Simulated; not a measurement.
Run report: CmPd₃, single-point calculation

The run: single-point calculation of CmPd₃ (4 atoms in the cell). Method and program: DFT PBE+U, scalar-relativistic, plane waves, PAW, Ueff = 4 eV on Cm f, spin-polarised.

It belongs to a series of runs on one base structure; here: coarse mesh, to find the state of the open shells. Figures and captions count atoms from 1; the log counts them from 0 in places.

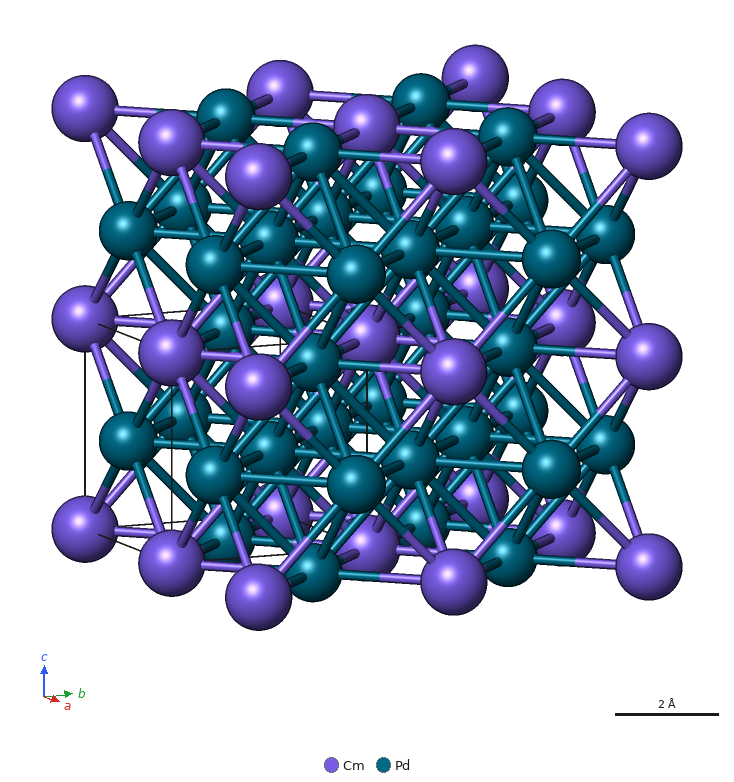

Figure 1. The input geometry (ball-and-stick view of the cell of the calculation, repeated 2 × 2 × 2, seen slightly off an axis).

## The input
```yaml
crystal:
  lattice:
    - [4.1837845202, 0.0, 0.0]
    - [0.0, 4.1837845202, 0.0]
    - [0.0, 0.0, 4.1837845202]
  atoms:
    - { symbol: Cm, position: [0.0, 0.0, 0.0], spin: 0.5 }
    - { symbol: Pd, position: [0.0, 0.5, 0.5] }
    - { symbol: Pd, position: [0.5, 0.5, 0.0] }
    - { symbol: Pd, position: [0.5, 0.0, 0.5] }
basis:
  ecutwfc: 420
  ecutrho_ratio: 4
kpoints:
  mp_grid: { grid: [4, 4, 4] }
hamiltonian:
  xc: pbe
  hubbard: { sites: [{ species: Cm, l: f, u_eff: 4.0 }] }
scf:
  occupations: { method: gaussian, width: 0.05 }
output:
  forces: true
  stress: true
  eigenvalues: true
  populations: true
  hubbard: { sites: [{ species: Cm, l: f }] }
magnetization:
  spin_polarized: true
```

Run on 2 threads of an Arm (aarch64) CPU, shared host.

Launch command:
```bash
dft run input.yaml --threads 2 --pin off --max-ram 2662MiB --backend cpu --events-out ev --progress --plain --runs-dir out
```

## Output
```
Warning: where an SCF of this run starts from atoms to list the orders of its open shells, Cm (site 0, from 0) starts with 6.90 μB on its 5f shell, in the place of the 0.50 μB that the deck gives it: an open f shell starts with all that it can hold by Hund's first rule. To start from spheres of the given moment, type scf.initial_density.shell_occupations: []
Cm: projections on atomic orbitals take those of the free atom [Xe 4f14 5d10] 5f7 6s2 6p6 6d1 7s2, of charge +0.00 (hamiltonian.pseudopotentials.projection_atoms); the dataset's partial waves leave at most 1.5e-4 of an orbital's norm unspanned inside its sphere
Pd: projections on atomic orbitals take those of the free atom [Ar 3d10] 4s2 4p6 4d10, of charge +0.00 (hamiltonian.pseudopotentials.projection_atoms); the dataset's partial waves leave at most 1.0e-5 of an orbital's norm unspanned inside its sphere
Engine: dft, aarch64-unknown-linux-gnu
Pseudopotentials: kind: paw
Pseudopotential: Cm, paw, valence charge 18, recommended cutoff 420 eV (normal), Cm.paw
Pseudopotential: Pd, paw, valence charge 18, recommended cutoff 420 eV (normal), Pd.paw
Functional definition: PBE
  parameter kappa = 0.804
  parameter beta = 0.06672455060314922
  exchange = pbe_x(kappa = kappa, mu = beta*pi^2/3)
  correlation = pbe_c(beta = beta)
Crystal: 4 atoms, lattice volume = 73.233 Å³
Basis set: ecut = 420 eV, 1365 PW (Γ), exchange–correlation on 60×60×60 points (8 copies of the dense FFT grid, shifted against one another)
Bands: 44, of which v1, the nominal top of the filled ones, is band 36 counted from 1 (35 counted from 0)
Symmetry: 48 space group operations
Space group: Pm-3m (ITA 221), of the structure as read, at distance tolerance 4.2e-5 Å
Magnetic group: BNS 221.92 (UNI 1594), of the structure as read, at distance tolerance 4.2e-5 Å
k-points: 10 of 64
Non-local potential: Cm, projectors of the file, l = 0: 3, l = 1: 2, l = 2: 2, l = 3: 3
Non-local potential: Pd, projectors of the file, l = 0: 2, l = 1: 2, l = 2: 2, l = 3: 1
PAW form: soft (Blöchl's): semilocal exchange-correlation on the pseudo side does not see the compensation charge
PAW one-centre angular grid: Cm, 590 points (default); XC on 64 Gauss nodes
PAW one-centre angular grid: Pd, 590 points (default); XC on 64 Gauss nodes
Initial density: superposition of atomic densities (chi_scale 0.1, normalization cell, long waves kept (reshape's long-wave potential 0.00 eV rms))
Starting moments: Σ|m| = 0.5 μB on 1 of 4 sites
Initial wavefunctions: pseudopotential atomic-orbital guess
Functional: x = pbe(κ = 0.804, μ = 0.2195149727645171), c = pbe(β = 0.06672455060314922)
SCF iter   1: F=—  HF=-37126.491782 eV  |F-HF|=—  |Δ(HF+E_count)|=         —  Δρ=1.64e-1 (↑1.64e-1 ↓1.63e-1)  dr2=1.32e2  dr2_m=1.92e-2  M=7.014 μB ∫|m|=7.137 μB  β_m=0.30  ethr=3.10e-3  ⟨swp⟩=5.3  Hψ=2614  notcnv=0
Mixer restart at iter 1: flushing history
preconditioner: auto → Resta (q_TF=auto, 2.721 Å⁻¹)  ε∞=18.3  [insulator: Δε(μ)=0.086 eV  Ē_g=7.071 eV  σ=0.050 eV  W_gap=0.68  n_scr=26 (ndim 8)  ℏωp=29.4 eV  f_vac=0.000  D(μ)=4.83/eV (n_scr^D=56)  ε∞_Penn≈18.3]
spin=Collinear: Resta preconditioning applied to the charge; magnetization (m = ρ↑ − ρ↓) channel mixes plain (no charge-response kernel on spin).
SCF iter   2: F=—  HF=-37113.488578 eV  |F-HF|=—  |Δ(HF+E_count)|=    1.30e1  Δρ=3.68e-2 (↑3.50e-2 ↓3.68e-2)  dr2=6.98e0  dr2_m=2.65e-3  M=7.019 μB ∫|m|=7.024 μB  β_m=0.35  ethr=3.10e-3  ⟨swp⟩=3.4  Hψ=2052  notcnv=0  defer=35
SCF iter   3: F=—  HF=-37114.490346 eV  |F-HF|=—  |Δ(HF+E_count)|=    1.00e0  Δρ=1.58e-2 (↑1.58e-2 ↓1.53e-2)  dr2=4.40e-1  dr2_m=6.02e-3  M=7.094 μB ∫|m|=7.094 μB  β_m=0.64  ethr=3.10e-3  ⟨swp⟩=2.2  Hψ=1456  notcnv=0  defer=31
SCF iter   4: F=—  HF=-37115.600647 eV  |F-HF|=—  |Δ(HF+E_count)|=    1.11e0  Δρ=5.39e-3 (↑4.65e-3 ↓5.39e-3)  dr2=5.17e-2  dr2_m=2.82e-3  M=7.094 μB ∫|m|=7.129 μB  β_m=0.62  ethr=6.12e-4  ⟨swp⟩=3.0  Hψ=1920  notcnv=0  defer=36
SCF iter   5: F=—  HF=-37115.631672 eV  |F-HF|=—  |Δ(HF+E_count)|=   3.10e-2  Δρ=3.68e-3 (↑1.75e-3 ↓3.68e-3)  dr2=1.68e-2  dr2_m=2.55e-3  M=7.094 μB ∫|m|=7.153 μB  β_m=0.81  ethr=7.18e-5  ⟨swp⟩=2.1  Hψ=1490  notcnv=0  defer=36
SCF iter   6: F=—  HF=-37115.645504 eV  |F-HF|=—  |Δ(HF+E_count)|=   1.38e-2  Δρ=1.02e-3 (↑7.10e-4 ↓1.02e-3)  dr2=2.42e-3  dr2_m=4.74e-5  M=7.094 μB ∫|m|=7.194 μB  β_m=0.81  ethr=2.34e-5  ⟨swp⟩=2.0  Hψ=1499  notcnv=0  defer=36
SCF iter   7: F=—  HF=-37115.645141 eV  |F-HF|=—  |Δ(HF+E_count)|=   3.63e-4  Δρ=2.55e-4 (↑2.55e-4 ↓2.50e-4)  dr2=1.91e-4  dr2_m=1.16e-5  M=7.094 μB ∫|m|=7.200 μB  β_m=0.91  ethr=3.36e-6  ⟨swp⟩=2.1  Hψ=1379  notcnv=0  defer=36
SCF iter   8: F=—  HF=-37115.645166 eV  |F-HF|=—  |Δ(HF+E_count)|=   2.51e-5  Δρ=1.26e-4 (↑1.26e-4 ↓9.69e-5)  dr2=1.93e-5  dr2_m=5.36e-7  M=7.094 μB ∫|m|=7.202 μB  β_m=0.95  ethr=2.65e-7  ⟨swp⟩=2.0  Hψ=1193  notcnv=0  defer=36
SCF iter   9: F=—  HF=-37115.645162 eV  |F-HF|=—  |Δ(HF+E_count)|=   4.46e-6  Δρ=4.04e-5 (↑4.04e-5 ↓3.11e-5)  dr2=3.71e-6  dr2_m=7.28e-8  M=7.094 μB ∫|m|=7.202 μB  β_m=0.98  ethr=2.68e-8  ⟨swp⟩=2.0  Hψ=1406  notcnv=0  defer=36
SCF iter  10: F=—  HF=-37115.645160 eV  |F-HF|=—  |Δ(HF+E_count)|=   1.22e-6  Δρ=4.14e-6 (↑4.06e-6 ↓4.14e-6)  dr2=2.23e-8  dr2_m=5.12e-9  M=7.094 μB ∫|m|=7.202 μB  β_m=0.99  ethr=5.15e-9  ⟨swp⟩=2.0  Hψ=1310  notcnv=0  defer=36
SCF iter  11: F=-37115.645160 eV  HF=-37115.645160 eV  |F-HF|=5.09e-11  |Δ(HF+E_count)|=   2.40e-8  Δρ=8.52e-7 (↑8.52e-7 ↓8.03e-7)  dr2=8.99e-10  dr2_m=2.82e-10  M=7.094 μB ∫|m|=7.202 μB  ethr=3.10e-11  ⟨swp⟩=5.5  Hψ=3033  notcnv=0
SCF 1 converged in 11 iterations: F = -37115.645160 eV  dr2 = 8.99e-10
  greatest PAW one-centre occupation: 0.999 electrons in one spin orbital (limit 2), on the Pd atom at site 1 (counted from 0), in its partial waves of l = 0
```

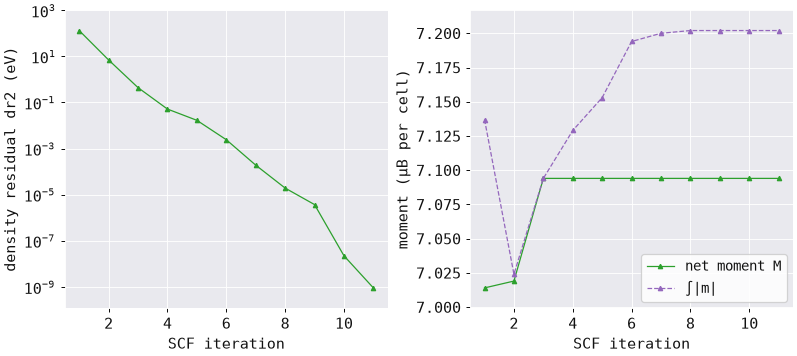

Figure 2. Convergence of the self-consistent field: density residual dr2 and magnetic moment against the SCF iteration. The residual falls at every step. The net moment stays at 7.1 μB per cell.

```
SCF converged after 11 iterations
Magnetization: 7.0937 μB (39.5469 up, 32.4531 down)
Absolute magnetization: 7.2030 μB (∫|ρ↑−ρ↓|, with the PAW one-centre terms)
Spin contamination: 0.0201 ħ² per cell (⟨S²⟩ above its minimum at these occupations)
Per-site moments (μB) at R_I (Å): [(6.825955069109998, 1.2203327421683994), (-0.00687854590609024, 1.2203327421683994), (-0.0068785459060906945, 1.2203327421683994), (-0.006878545906091108, 1.2203327421683994)]
Free energy (F): -37115.645160 eV
Harris-Foulkes:  -37115.645160 eV  (|F-HF|=5.09e-11)
Internal energy: -37115.641991 eV  (E = F + TS)
E sigma→0 (E₀):  -37115.643576 eV
Entropy (-TS):   -0.003170 eV (-0.792 meV/atom)
Fermi energy:    18.366780 eV
--- Per-component energies (eV) ---
  E_band       = -418.255345
  E_kinetic    = 1904.961512
  E_local      = -7327.168562  (includes V_loc(G=0)·N_el)
  E_nonlocal   = 1431.562450
  E_hartree    = 2942.010824
  E_xc         = -684.120223
  E_vxc        = -829.724437  (∫ρ·V_xc dr)
  E_hubbard    = 0.239831  (on-site DFT+U / exact-exchange correction)
  E_vhub       = -13.724999  (the Hubbard potential's part of the band-sum identity)
  E_paw        = -25157.646833  (= ΣΔE_a)
  E_vpaw       = -1468.182914  (= ΣTr[D̂ρ^β])
  E_aug_tail   = 0.000627  (compensation charges beyond the density's cutoff)
  E_ewald      = -10225.481618
  E_smearing   = -0.003170  (= −TS)
  E_closure    = 0.000000  (closes the sum)
  Σ components = -37115.645160   (vs F -37115.645160, Δ=0.00e0)
--- Forces (eV/Å), atoms counted from 1 ---
  atom   1  Cm    -0.00000000     0.00000000     0.00000000
  atom   2  Pd     0.00000000     0.00000000     0.00000000
  atom   3  Pd     0.00000000    -0.00000000    -0.00000000
  atom   4  Pd     0.00000000    -0.00000000     0.00000000
  max |Σ_I F_I| component: 1.72e-28 eV/Å
--- Stress (GPa, compression-positive) ---
        0.266823       0.000000       0.000000
        0.000000       0.266823       0.000000
       -0.000000       0.000000       0.266823
  P = ⅓ Tr σ = 0.2668 GPa (2.668 kbar)
--- Band table (eV; the first three rows and the last of 20) ---
  k-point 0 ↑: bands = ["-65.6847", "-65.6646", "-65.6646", "-33.1521", "-31.5000", "-31.5000", "-31.5000", "-31.4590", "-31.4590", "-31.4590", "-31.2976", "-31.2976", "-31.2976", "-3.0827", "-3.0827", "-3.0827", "11.6854", "13.4555", "13.4555", "13.6106", "13.6106", "13.6106", "13.6610", "13.6610", "13.6610", "13.6763", "13.9424", "14.0095", "14.0095", "14.0095", "15.8876", "15.8876", "15.8876", "17.0744", "17.0744", "17.5249", "17.9511", "17.9511", "17.9511", "21.5093", "21.5093", "22.0493", "22.0493", "22.0493"]
  k-point 1 ↑: bands = ["-65.6821", "-65.6672", "-65.6651", "-33.1560", "-31.4919", "-31.4919", "-31.4843", "-31.4617", "-31.4617", "-31.4591", "-31.3084", "-31.3024", "-31.3024", "-3.1805", "-3.0912", "-3.0912", "12.4621", "13.3266", "13.4195", "13.4888", "13.5536", "13.5536", "13.6274", "13.6274", "14.0184", "14.0659", "14.4001", "14.4125", "14.4929", "14.4929", "15.6533", "16.1878", "16.1878", "16.8056", "17.1401", "17.1401", "17.1665", "17.2257", "17.9520", "18.9519", "21.1296", "21.1296", "21.1506", "22.6568"]
  k-point 2 ↑: bands = ["-65.6781", "-65.6713", "-65.6657", "-33.1598", "-31.4798", "-31.4798", "-31.4682", "-31.4682", "-31.4665", "-31.4592", "-31.3215", "-31.3075", "-31.3075", "-3.2756", "-3.0997", "-3.0997", "13.2714", "13.3920", "13.3946", "13.5164", "13.5164", "13.6163", "13.6163", "13.7470", "14.2691", "14.5713", "15.0137", "15.0650", "15.0755", "15.5986", "15.5986", "15.6530", "15.6530", "16.6802", "16.7016", "16.7016", "16.7369", "16.7802", "17.2949", "17.9529", "20.1349", "20.1349", "20.7458", "22.4054"]
  k-point 9 ↓: bands = ["-65.6853", "-65.6853", "-65.6853", "-31.5398", "-31.5398", "-31.5398", "-31.4388", "-31.4294", "-31.4294", "-31.4294", "-31.2808", "-31.2808", "-29.3279", "-0.4963", "-0.4963", "-0.4963", "13.8075", "13.8075", "13.8075", "13.9686", "15.4530", "15.4530", "15.4530", "16.0752", "16.0752", "16.0752", "16.2026", "16.2026", "17.6416", "17.6416", "17.6416", "18.7520", "20.6698", "20.6698", "20.6698", "20.7954", "20.7954", "20.7954", "21.5217", "21.5217", "21.5217", "21.8069", "21.8069", "21.8069"]
Occupation matrices written to [file]
--- Löwdin populations: 4 sites ---
  site symbol       q [e]    m [muB]
     0     Cm     19.2042     7.1498
     1     Pd     17.3655    -0.0178
     2     Pd     17.3655    -0.0178
     3     Pd     17.3655    -0.0178
  spilling = 0.009713 (of n_electrons = 72.000000)
--- Occupation matrices: 1 shell (run DFT+U table (all-electron-ortho-atomic); ε = 4.77e-4) ---
  Cm0 f_5F: site group Oh (m-3m)
  Cm0 f_5F up     Tr n = 6.9903  λ = 0.998 0.998 0.998 0.999 0.999 0.999 1.000  [6× z3 0.17 (T1u 0.50) T1u(0.50) | xyz 1.00 (A2u 1.00) A2u(1.00)]
  Cm0 f_5F dn     Tr n = 0.1121  λ = 0.012 0.012 0.012 0.017 0.020 0.020 0.020  [3× z3 0.33 (T1u 1.00) T1u(1.00) | xyz 1.00 (A2u 1.00) A2u(1.00) | 3× z(x2-y2) 0.33 (T2u 1.00) T2u(1.00)]
  Tr n, λ and their labels are of the run-group-symmetrised matrices; stabiliser: 48 of 96 elements of G0×{1,Θ} (closed), max defect 3.8e-15 at τ = 1.0e-4
```

## File populations.tsv
```
# site	symbol	l	j	q_up	q_dn
# orbitals = lowdin
# n_electrons = 72.000000
# spilling = 0.009713
# projection_atom_Cm: [Xe 4f14 5d10] 5f7 6s2 6p6 6d1 7s2
# projection_atom_Pd: [Ar 3d10] 4s2 4p6 4d10
0	Cm	0_6S	-	0.990723	0.991781
0	Cm	0_7S	-	0.676759	0.640602
0	Cm	1_6P	-	2.993580	2.987780
0	Cm	2_6D	-	1.525913	1.290254
0	Cm	3_5F	-	6.990060	0.116771
1	Pd	0_4S	-	0.993534	0.992630
1	Pd	1_4P	-	2.993825	2.992700
1	Pd	2_4D	-	4.686471	4.706326
2	Pd	0_4S	-	0.993534	0.992630
2	Pd	1_4P	-	2.993825	2.992700
2	Pd	2_4D	-	4.686471	4.706326
3	Pd	0_4S	-	0.993534	0.992630
3	Pd	1_4P	-	2.993825	2.992700
3	Pd	2_4D	-	4.686471	4.706326
```

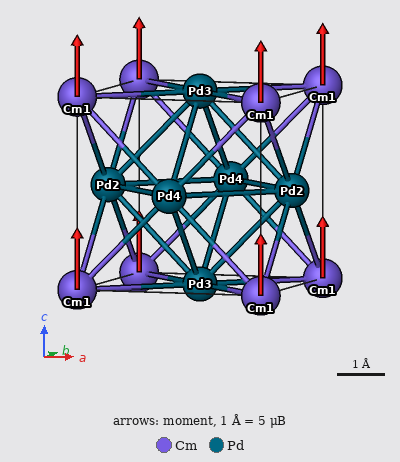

Figure 3. Magnetic moments of the sites as red arrows (ball-and-stick view of the cell of the calculation, seen at an oblique angle; atoms are numbered from 1 in the order of the input); small moments hardly show. The run is collinear, so the axis drawn is arbitrary. Site moments: Cm1 (6.83 μB). They are counted near the atoms and needn't add up to the moment of the cell.

## Summary

- outcome: converged
- space group (tolerance 0.01 Å): Pm-3m (221)
- electrons treated: 72
- free energy: −37115.6452 eV
- Fermi energy: 18.367 eV
- gap on the k-point mesh: none (metallic)
- net moment of the cell: 7.09 μB
- integrated absolute moment: 7.20 μB
- pressure: 0.27 GPa
- largest force (length of the vector): under 0.001 eV/Å
- wall time: 5 s (CPU time 9.2 s)
- peak memory: 0.45 GiB

## Remarks

The electronic state found may not be the lowest one. DFT+U on an f shell has many self-consistent states, and spin–orbit coupling is left out here.
